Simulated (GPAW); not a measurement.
Consider B on a P site (antisite) in BP (monolayer).

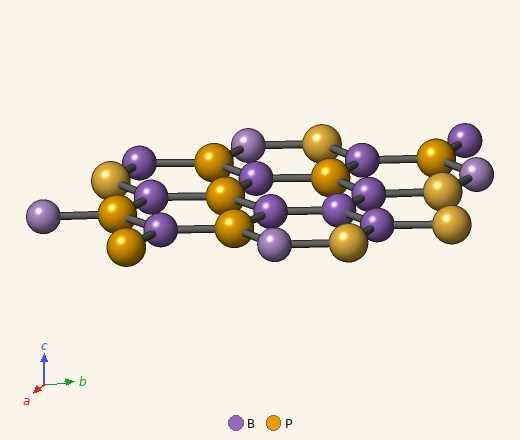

The structure (boron purple, phosphorus orange). Some periodic images of atoms are drawn too.

```xyz
14
Lattice="-8.0250 2.7799 0.0000 1.6050 -8.3398 0.0000 0.0000 0.0000 10.4000" Properties=species:S:1:pos:R:3
B    -6.3090   -5.4975    5.2000
B    -3.2100    0.0000    5.2000
B    -6.4106   -0.0149    5.2000
B    -1.5968   -2.7644    5.2000
B    -4.8165   -2.9072    5.2000
B    -0.0176   -5.5606    5.2000
B    -3.3195   -5.4950    5.2000
B    -4.8150   -4.6332    5.2000
P     0.0382   -7.4346    5.2000
P    -4.8156    0.9705    5.2000
P     0.0082   -1.8145    5.2000
P    -3.2477   -1.8757    5.2000
P    -6.3905   -1.8798    5.2000
P    -1.6426   -4.6455    5.2000
```

Absorber: atom 2, with 3 P at 1.88 Å (trigonal planar; 4.9 Å from the defect atom). Method: GPAW, PBE, excited-electron core hole (neutral cell), 14-atom cell with 8.5 Å between holes, 3×3×1 k points, dipole transitions, Gaussian full width 0.9 eV up to 4 eV, rising linearly to 3.5 eV at 25 eV.

Q: Predict the near-edge structure at the B K edge.

Main maxima up to 21 eV above the zero (height): 0.3 eV (1.58), 3.5 eV (2.35), 6.6 eV (1.39), 9.2 eV (0.96), 12.9 eV (1.06) and 16.8 eV (0.89). A K edge sees empty p states; at this planar three-fold site the curve for the electric vector normal to the plane peaks at 0.3 eV, where it is mainly π* that absorbs: that direction carries over 70 % of the weight there. The total-energy difference is 192.95 eV. One term is added: -5.59 eV, since the hole is spin-paired here and a spin-polarised one costs that much less in the free atom (computed apart). The photon energy is then 187.36 eV. The functional leaves an error of a few eV in such absolute values.

The B K spectrum (energy from the lowest empty level; intensity scaled to a mean of 1 over the first 20 eV):

```
E (eV)  isotropic  ε ∥ x  ε ∥ z
  -2.0       0.00   0.00   0.00
  -0.5       0.26   0.00   0.78
   1.0       0.78   0.00   2.35
   2.5       0.95   1.24   0.35
   4.0       1.74   2.31   0.59
   5.5       1.01   1.26   0.50
   7.0       1.31   1.41   1.12
   8.5       0.85   0.98   0.61
  10.0       0.89   0.95   0.78
  11.5       0.89   0.84   0.98
  13.0       1.05   1.03   1.11
  14.5       0.83   0.81   0.88
  16.0       0.82   0.93   0.60
  17.5       0.83   0.97   0.57
  19.0       0.56   0.52   0.62
  20.5       0.54   0.49   0.63
```

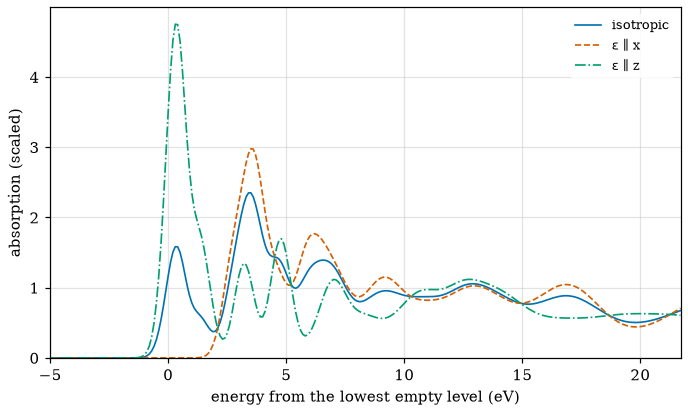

The B K edge.

The cell shows no gap over 0.35 eV; the host's own band filling, the defect's levels or the functional may be the cause. The first peak sits at the Fermi energy, where the partly filled level is cut, so its height is uncertain. Some eV above the zero the states pass the vacuum level, and features normal to the sheet may then be states of the box. In so small a cell the defects form an ordered array, and no site is far from one. The mesh is coarse (0.28 Å⁻¹ between points), so small maxima may be mesh ripples.

What the underlying runs cost (GPAW, PBE, B4P3, 14 atoms, cutoff 400 eV), all on 4 MPI ranks of Arm Neoverse V1, shared host:

| run | k-mesh | spectrum's k-mesh | empty bands | core hole | wall time |
| --- | --- | --- | --- | --- | --- |
| SCF | 3×3×1 | – | – | – | 28 s |
| core-level spectrum | 2×2×1 | 3×3×1 | 182 | XCH | 2 min |

[Banner, clock and machine lines of the logs are left out without a mark of their own.]

[Logs are printed without paths, hosts, clocks, repeated set-up lines and the standing remarks that a program may print on its own settings, such as how far it seeks lower states.]

[Hosts, paths, dates, database ids (printed as entryN), source tags and the programs' standing remarks are cut or masked in the printed files.]

[Lists of maxima count a maximum above −3 eV only where it reaches 4 % of the highest in the window and stands out from its surroundings by 2 % of it (1.5 % where it reaches 55 %); shoulders and weaker maxima are passed over, and of the rest the first, up to two pre-edge ones and the few strongest are named.]
